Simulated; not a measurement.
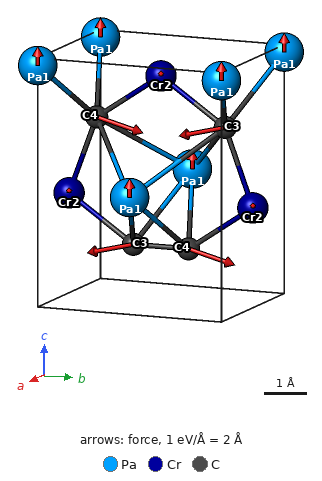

Starting geometry of solid PaCrC₂ (built on the CeNiC2 type) (coarse preliminary run) with the computed forces as red arrows. Style: ball-and-stick. Shown: the conventional cell (2 times the calculation's cell), slightly off an axis. Lengths and directions refer to the drawn axes.

Case: volume 14.598 Å^3/atom.

Method: DFT PBEsol, scalar-relativistic, plane waves, PAW. Set-up: plane-wave cutoff 420 eV; k-point mesh 6 × 6 × 6; occupations gaussian; smearing width 0.05 eV; collinear spin; cell relaxed at fixed volume; force threshold 0.04 eV/Å; at most 40 steps.

> What follows when this structure is relaxed?

It isn't relaxed: the largest force vector, on C atoms, is 0.64 eV/Å. The final displacements follow the starting forces only in part (cosine between the two patterns 0.72). The atom that moves furthest relative to the cell is Pa1 (0.040 Å along +c). By element the largest moves are Pa 0.040 Å, C 0.031 Å, Cr 0.009 Å. The drawn cell changes at constant volume: a 3.901 → 3.877 Å (−0.6 %), b 4.854 → 4.844 Å (−0.2 %), c 6.168 → 6.218 Å (+0.8 %). Some distances before and after: Pa1–C3 2.997 → 2.950 Å, Pa1–C3 (another image) 2.608 → 2.651 Å, C3–C4 1.458 → 1.491 Å, Pa1–Cr2 3.299 → 3.284 Å. Bond angles that change, for instance: C3–Cr2–C4 112.0° → 109.3°. The space group stays Amm2 (No. 38). The energy falls by 20.0 meV per cell of the calculation in 4 accepted moves (5 points after the start). The largest force component goes from 0.62 to 0.035 eV/Å. Pressure: −21.58 GPa at the start and −23.42 GPa at the end. At 1 point the geometry stayed and the basis and grid were re-selected for the new cell (energy shift of less than 0.05 meV per cell of the calculation at most each time). Cost: 30 s on 4 threads of AMD EPYC 7B13 (Zen 3), with other jobs on the host, peak memory 0.61 GiB.
